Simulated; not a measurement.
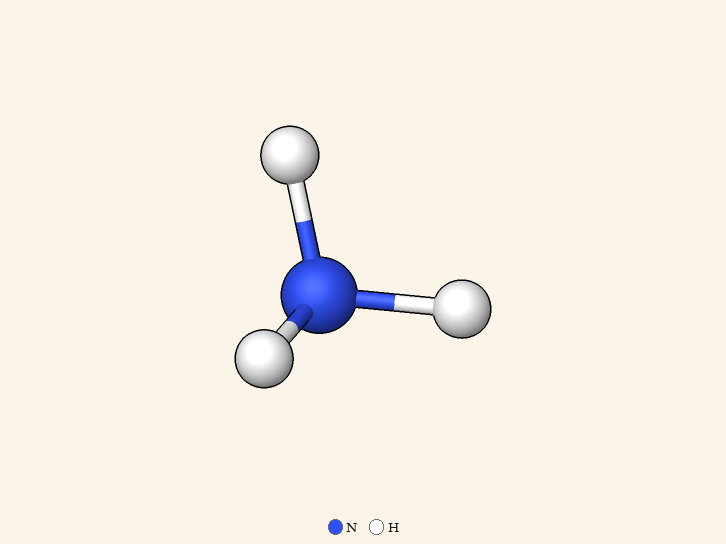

Sticks follow a distance rule. Harmonic vibrations computed with RKS PBE0-D4/def2-TZVP at a stationary point of the same level.

**Is this a minimum or a saddle point?**

A minimum: no imaginary frequency, and the lowest mode lies at 1030 cm⁻¹.

**List the wavenumbers.**

6 modes: 1030, 1670, 1670, 3501, 3631, 3631 cm⁻¹.

Time and hardware: the PBE0-D4/def2-TZVP vibrational analysis behind this (4 atoms in its input) took 2.2 s of wall time on 4 threads of Arm Neoverse V2. The host was shared with other jobs. The program was a development build.
